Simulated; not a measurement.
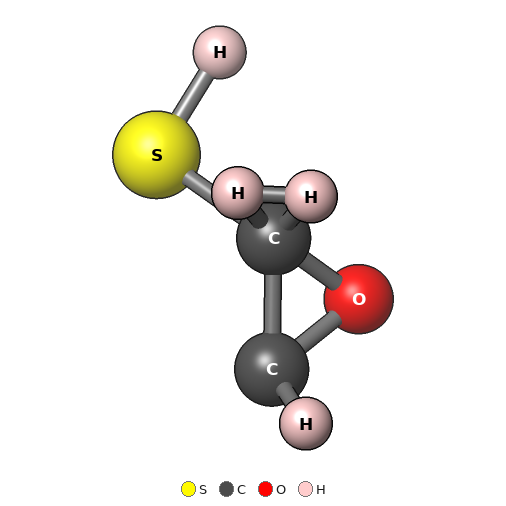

The picture shows the input geometry.

The calculation was set up as follows.

```yaml
crystal:
  periodic: [false, false, false]
  atoms:
    - {symbol: S, position_ang: [-1.560666, 0.636295, -0.663862]}
    - {symbol: C, position_ang: [0.000136, 0.391058, 0.150294]}
    - {symbol: C, position_ang: [0.497982, -0.971532, 0.292265]}
    - {symbol: O, position_ang: [1.104203, -0.055524, -0.603939]}
    - {symbol: H, position_ang: [-1.317078, 1.892071, -1.073673]}
    - {symbol: H, position_ang: [0.240597, 1.127350, 0.911930]}
    - {symbol: H, position_ang: [1.086697, -1.237213, 1.165965]}
    - {symbol: H, position_ang: [-0.529879, 0.872523, 0.931879]}
basis:
  gaussian: {orbitals: def2-SVP}
hamiltonian: {xc: pbe, dispersion: d4}
relax: {f_tol: 0.03, max_steps: 250}
```

Command:

```sh
dft run in.yaml --threads 2 --pin off --events-out ev --progress --plain --max-ram 4352MiB
```

Result (its end):

```
mean field -15004.97602510 eV, -551.4226981843 hartree, gradient 1.3e-5 eV, S^2 0.000000; 1 other end points of the search recorded, 0 dependent functions left out
the calculation of the forces begins
reference -15004.97605037 eV, -551.4226991129 hartree; 20, 20 occupied and 60, 60 virtual orbitals, 896 factors
Total energy: -15005.11952217 eV, -551.4279716043 hartree
Atom 0 at    -1.734733     0.737007    -0.316847 Å, force     0.009507    -0.002007    -0.003780 eV/Å
Atom 1 at    -0.172726     0.725905     0.651596 Å, force    -0.008129    -0.002827     0.003628 eV/Å
Atom 2 at     0.700351    -0.401513     0.140062 Å, force    -0.010679    -0.009490    -0.003414 eV/Å
Atom 3 at     1.767627    -0.237082    -0.414071 Å, force     0.009111     0.004342    -0.005154 eV/Å
Atom 4 at    -1.148356     1.036593    -1.511424 Å, force    -0.002071    -0.001420     0.009027 eV/Å
Atom 5 at     0.360191     1.695015     0.596303 Å, force     0.002493     0.000982     0.004405 eV/Å
Atom 6 at     0.240129    -1.428347     0.268492 Å, force     0.001112     0.001566     0.001501 eV/Å
Atom 7 at    -0.490492     0.527449     1.696748 Å, force    -0.001344     0.008855    -0.006213 eV/Å
Dipole moment:    -0.219660     0.094767     0.175804 e Å
```

The run behind this (8 atoms in its input) took 33 s on 2 threads of Arm Neoverse V1. The host was shared with other jobs. The program was a development build.
